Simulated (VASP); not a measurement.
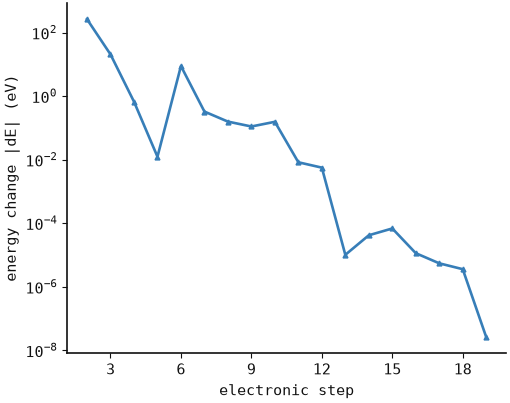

The plot shows the electronic steps of a calculation: energy change |dE|.

TiO2 (3 atoms in the cell), run with VASP.

INCAR
```
ENCUT = 520.000000
SIGMA = 0.020000
EDIFF = 1.00e-07
GGA = PE
PREC = Accurate
IBRION = -1
ISIF = 2
ISMEAR = -1
NBANDS = 19
NELM = 120
NSW = 0
LASPH = .TRUE.
LCHARG = .FALSE.
LWAVE = .FALSE.
LREAL = .FALSE.
ISPIN = 2
MAGMOM = 0.5 0.5 0.5
```

KPOINTS
```
KPOINTS created by Atomic Simulation Environment
0
Gamma
10 10 10
0 0 0
```

POSCAR
```
Ti O
 1.0000000000000000
    -0.0159788484000000    2.3808484095000000    2.3808484095000000
     2.3808484095000000   -0.0159788484000000    2.3808484095000000
     2.3808484095000000    2.3808484095000000   -0.0159788484000000
 Ti  O
   1   2
Cartesian
 -0.0000000000000000 -0.0000000000000000 -0.0000000000000000
  1.1884001271130102  1.1884001271130102  1.1884001271130105
  3.5573178434869899  3.5573178434869899  3.5573178434869894
```

Question: Did the calculation converge?

Answer: Converged, in 19 steps. The energy change falls unevenly and jumps up by a factor of two or more twice on the way down, most sharply at step 6 (by about 3 orders of magnitude). The jump at step 6 comes where the charge density, held fixed for the first 5 steps, starts to be updated.

Cost: the VASP run behind this (3 atoms in its input) took 3.2 min (wall time) on one MPI rank of Intel Xeon Platinum 8488C. Launch command: `mpirun -np 1 vasp_std`. The host was shared with other jobs.
